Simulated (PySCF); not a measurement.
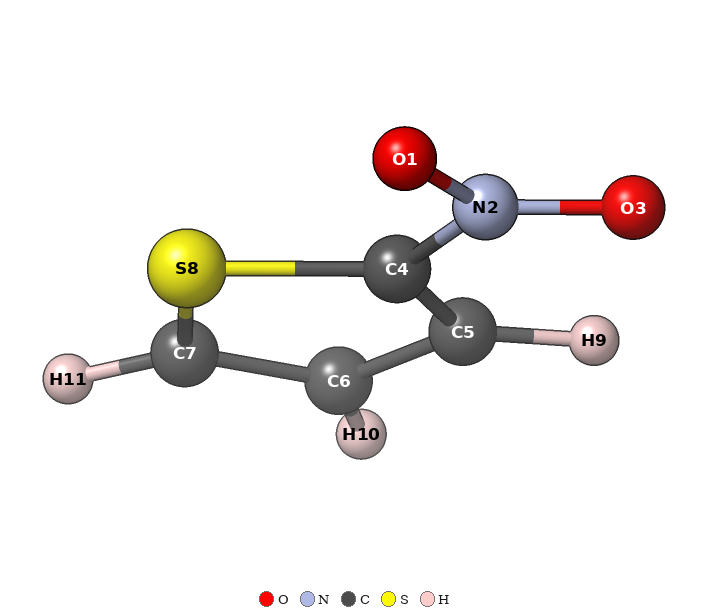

Distant atoms are faded towards the background colour. Computed geometry: PBE0-D3(BJ)/def2-SVP optimisation. No frequency run is at hand to confirm it as a minimum.

How is the 5-membered ring C4–C5–C6–C7–S8 puckered?

It is planar. The Cremer–Pople amplitude Q is 0.00 Å.

Give the torsion angles round the ring, beginning with the bond from its second to its third atom.

0°, 0°, 0°, 0°, 0°.

The PBE0-D3(BJ)/def2-SVP geometry optimisation behind this (11 atoms in its input) took 83 s of wall time on one thread of Arm Neoverse V1, with a peak memory of 0.51 GiB. The host was shared, so the time is rough.
